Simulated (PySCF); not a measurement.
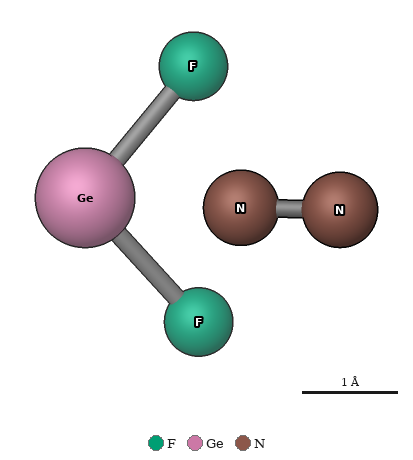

*The structure as given in the input (ball-and-stick view, seen at a tilt). Sticks mark near contacts.*

Bond lengths as drawn: F–Ge 1.82 to 1.84 Å and N–N 1.06 Å.

# GeN2F2: geometry relaxation

- system: GeN2F2, SMILES [F][Ge][F].N#N
- method: PBE0-D3(BJ)/def2-SVPD geometry optimisation, gas phase (PySCF 2.14.0)

Input
```
{"job": {"xc": "PBE0", "basis": "def2-SVPD", "d3": "d3bj", "grid": 2, "kind": "geom", "shake": 0.01}, "charge": 0, "multiplicity": 1, "parts": [{"atoms": "0-2", "charge": 0, "multiplicity": 1}, {"atoms": "3-4", "charge": 0, "multiplicity": 1}]}
F     -0.418091    -1.006454    -0.702241
Ge     0.682869    -0.188308     0.490471
F     -0.568382     1.029337     1.063238
N     -1.944611    -1.716179     2.072772
N     -0.909496    -1.553259     1.928198
```

The first line tells a small driver script what to run in PySCF; the rest is the geometry in Å.

Hardware: 1 CPU thread, shared host.

Launched with:
```bash
OMP_NUM_THREADS=1 python <driver script> task.json out
```

Log
```
step   0  E = -2385.22686324  max force = 0.139972
step   1  E = -2385.23535491  max force = 0.022421
step   2  E = -2385.23726233  max force = 0.004218
step   3  E = -2385.23761550  max force = 0.002430
step   4  E = -2385.23812181  max force = 0.002237
step   5  E = -2385.23821470  max force = 0.001483
step   6  E = -2385.23826316  max force = 0.000717
step   7  E = -2385.23831459  max force = 0.001160
step   8  E = -2385.23840843  max force = 0.002191
step   9  E = -2385.23844697  max force = 0.001435
step  10  E = -2385.23845442  max force = 0.000520
step  11  E = -2385.23845818  max force = 0.000453
step  12  E = -2385.23846072  max force = 0.000725
step  13  E = -2385.23846555  max force = 0.000839
step  14  E = -2385.23846921  max force = 0.000505
step  15  E = -2385.23847329  max force = 0.000205
optimisation converged
```

Trajectory as extended XYZ (Å, eV, eV/Å), 16 frames, from step=0 to step=15
```
5
Properties=species:S:1:pos:R:3:forces:R:3 step=0 energy=-64905.32892
F    -0.4181   -1.0065   -0.7022    0.6752   0.4261   0.5029
Ge    0.6829   -0.1883    0.4905   -1.3801   0.5353  -0.3778
F    -0.5684    1.0293    1.0632    0.9460  -0.7181  -0.4087
N    -1.9446   -1.7162    2.0728   -7.1976  -1.2391   1.1182
N    -0.9095   -1.5533    1.9282    6.9566   0.9958  -0.8346
5
Properties=species:S:1:pos:R:3:forces:R:3 step=1 energy=-64905.55999
F    -0.3289   -0.9247   -0.7200   -0.3181  -0.3356  -0.5118
Ge    0.6861   -0.1044    0.4406    1.1529  -0.2957   0.0172
F    -0.5231    1.0305    0.9367   -0.6804   0.7823   0.3261
N    -2.0087   -1.7763    2.1364   -0.4176  -0.1390   0.1261
N    -0.9372   -1.6044    1.9939    0.2631  -0.0120   0.0425
5
Properties=species:S:1:pos:R:3:forces:R:3 step=2 energy=-64905.61190
F    -0.3002   -0.9219   -0.7750    0.1057   0.0751   0.0625
Ge    0.7302   -0.0765    0.3977   -0.2169   0.1095  -0.0597
F    -0.5007    1.0930    0.9306    0.1868  -0.1170  -0.0828
N    -2.0408   -1.8117    2.1695   -0.1628  -0.0834   0.0818
N    -0.9686   -1.6311    2.0303    0.0872   0.0159  -0.0019
5
Properties=species:S:1:pos:R:3:forces:R:3 step=3 energy=-64905.62151
F    -0.2823   -0.9059   -0.7938    0.0643   0.0587   0.0388
Ge    0.7463   -0.0579    0.3749   -0.1250   0.0556  -0.0331
F    -0.4774    1.1104    0.9114    0.1124  -0.0670  -0.0629
N    -2.0560   -1.8429    2.2016   -0.0317  -0.0521   0.0564
N    -0.9915   -1.6346    2.0387   -0.0201   0.0048   0.0008
5
Properties=species:S:1:pos:R:3:forces:R:3 step=4 energy=-64905.63528
F    -0.2384   -0.8591   -0.8437   -0.0176   0.0069  -0.0300
Ge    0.7919   -0.0127    0.3158    0.0466  -0.0399   0.0252
F    -0.4148    1.1591    0.8532   -0.0264   0.0443  -0.0125
N    -2.0865   -1.9372    2.3027    0.1124   0.0115   0.0014
N    -1.0624   -1.6340    2.0490   -0.1150  -0.0229   0.0160
5
Properties=species:S:1:pos:R:3:forces:R:3 step=5 energy=-64905.63781
F    -0.2240   -0.8385   -0.8672   -0.0150   0.0057  -0.0288
Ge    0.8095    0.0019    0.2933    0.0225  -0.0437   0.0349
F    -0.3897    1.1840    0.8249   -0.0214   0.0390  -0.0130
N    -2.0904   -1.9813    2.3537    0.0763   0.0142  -0.0031
N    -1.0967   -1.6300    2.0476   -0.0623  -0.0152   0.0099
5
Properties=species:S:1:pos:R:3:forces:R:3 step=6 energy=-64905.63913
F    -0.2183   -0.8225   -0.8871   -0.0044   0.0099  -0.0204
Ge    0.8161    0.0073    0.2806   -0.0150  -0.0364   0.0369
F    -0.3736    1.2057    0.7995   -0.0050   0.0213  -0.0178
N    -2.0836   -2.0158    2.3978    0.0208   0.0024   0.0051
N    -1.1223   -1.6243    2.0422    0.0037   0.0028  -0.0038
5
Properties=species:S:1:pos:R:3:forces:R:3 step=7 energy=-64905.64053
F    -0.2213   -0.8099   -0.9052    0.0058   0.0131  -0.0122
Ge    0.8099    0.0035    0.2775   -0.0437  -0.0251   0.0335
F    -0.3669    1.2251    0.7746    0.0080   0.0032  -0.0197
N    -2.0656   -2.0421    2.4369   -0.0297  -0.0150   0.0189
N    -1.1387   -1.6167    2.0338    0.0596   0.0238  -0.0204
5
Properties=species:S:1:pos:R:3:forces:R:3 step=8 energy=-64905.64308
F    -0.2394   -0.7929   -0.9353    0.0188   0.0144   0.0005
Ge    0.7759   -0.0178    0.2876   -0.0685   0.0012   0.0163
F    -0.3713    1.2536    0.7323    0.0228  -0.0258  -0.0142
N    -2.0154   -2.0748    2.4957   -0.0857  -0.0457   0.0464
N    -1.1513   -1.6002    2.0165    0.1127   0.0559  -0.0490
5
Properties=species:S:1:pos:R:3:forces:R:3 step=9 energy=-64905.64413
F    -0.2619   -0.7841   -0.9574    0.0118   0.0059   0.0043
Ge    0.7287   -0.0455    0.3080   -0.0307   0.0203  -0.0062
F    -0.3902    1.2667    0.7047    0.0144  -0.0282  -0.0028
N    -1.9627   -2.0876    2.5298   -0.0693  -0.0414   0.0418
N    -1.1448   -1.5835    2.0020    0.0738   0.0434  -0.0371
5
Properties=species:S:1:pos:R:3:forces:R:3 step=10 energy=-64905.64433
F    -0.2591   -0.7871   -0.9537    0.0051   0.0029  -0.0021
Ge    0.7323   -0.0430    0.3074   -0.0081   0.0061  -0.0022
F    -0.3939    1.2589    0.7129   -0.0016  -0.0102   0.0008
N    -1.9715   -2.0805    2.5180   -0.0221  -0.0138   0.0145
N    -1.1378   -1.5851    2.0062    0.0268   0.0149  -0.0110
5
Properties=species:S:1:pos:R:3:forces:R:3 step=11 energy=-64905.64444
F    -0.2564   -0.7886   -0.9542   -0.0003  -0.0003  -0.0051
Ge    0.7311   -0.0420    0.3083    0.0111  -0.0018  -0.0015
F    -0.4032    1.2500    0.7195   -0.0133   0.0034   0.0039
N    -1.9746   -2.0745    2.5095    0.0233   0.0116  -0.0093
N    -1.1296   -1.5849    2.0101   -0.0208  -0.0129   0.0120
5
Properties=species:S:1:pos:R:3:forces:R:3 step=12 energy=-64905.64450
F    -0.2521   -0.7880   -0.9573   -0.0013  -0.0012  -0.0044
Ge    0.7303   -0.0396    0.3080    0.0141  -0.0028  -0.0013
F    -0.4126    1.2435    0.7232   -0.0147   0.0069   0.0042
N    -1.9750   -2.0717    2.5069    0.0373   0.0192  -0.0157
N    -1.1251   -1.5853    2.0125   -0.0353  -0.0221   0.0172
5
Properties=species:S:1:pos:R:3:forces:R:3 step=13 energy=-64905.64464
F    -0.2393   -0.7834   -0.9691   -0.0019  -0.0020  -0.0001
Ge    0.7261   -0.0310    0.3067    0.0126  -0.0013  -0.0013
F    -0.4394    1.2293    0.7286   -0.0115   0.0101   0.0031
N    -1.9710   -2.0687    2.5086    0.0432   0.0219  -0.0178
N    -1.1171   -1.5876    2.0158   -0.0424  -0.0287   0.0161
5
Properties=species:S:1:pos:R:3:forces:R:3 step=14 energy=-64905.64474
F    -0.2306   -0.7778   -0.9787   -0.0013  -0.0014   0.0030
Ge    0.7224   -0.0237    0.3055    0.0061   0.0013  -0.0010
F    -0.4557    1.2252    0.7274   -0.0059   0.0077   0.0016
N    -1.9643   -2.0713    2.5180    0.0260   0.0124  -0.0104
N    -1.1163   -1.5909    2.0145   -0.0249  -0.0200   0.0068
5
Properties=species:S:1:pos:R:3:forces:R:3 step=15 energy=-64905.64485
F    -0.2215   -0.7692   -0.9889    0.0000   0.0006   0.0054
Ge    0.7173   -0.0131    0.3044   -0.0048   0.0049  -0.0003
F    -0.4721    1.2271    0.7219    0.0022   0.0006   0.0000
N    -1.9528   -2.0785    2.5350   -0.0080  -0.0071   0.0046
N    -1.1195   -1.5977    2.0086    0.0106   0.0011  -0.0098
```

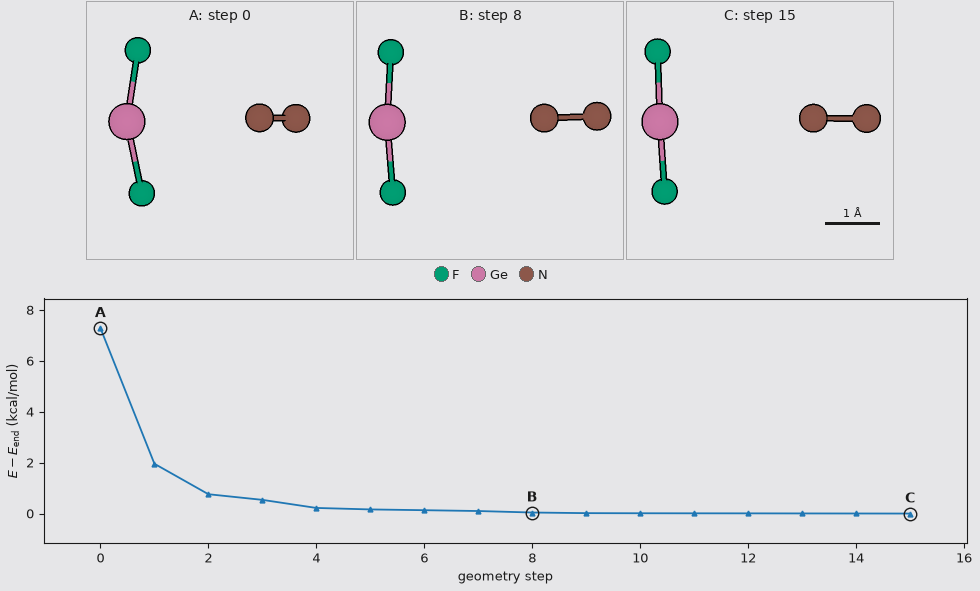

*Frames of the relaxation (ball-and-stick view, seen at a tilt) above the curves, on which the letters mark them (steps are counted from 0).*

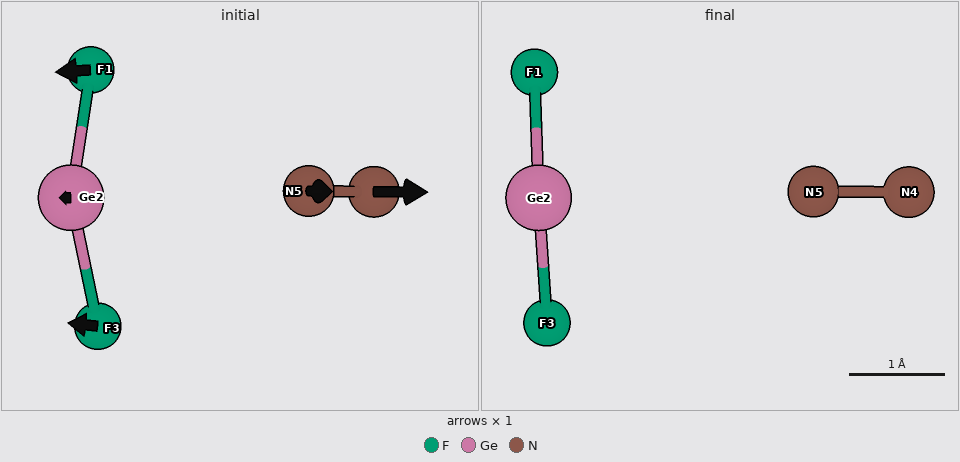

*Before (left) and after (right) the relaxation, at one scale (ball-and-stick view, seen at a tilt). The black arrows give the displacements, at true length.*

N4 moves most after the best rigid fit: 0.60 Å. By element the largest moves are N 0.60 Å, F 0.38 Å, Ge 0.13 Å. Among the contacts that change: Ge2–F3 1.837 → 1.768 Å, F1–Ge2 1.818 → 1.768 Å, N4–N5 1.058 → 1.097 Å. Over 15 geometry steps the energy falls by 7.29 kcal/mol. The largest force component goes from 7.2 to 0.011 eV/Å. (Atoms are counted from 1 in the order of the input.)

Key numbers

- outcome: converged
- total energy: −2385.238473 hartree
- dipole moment: 2.67 D
- point group: C1
- wall time: 2.1 min
- peak memory: 0.55 GiB

Hardware used: one thread of Intel Xeon Platinum 8259CL. The machine was shared with other jobs.
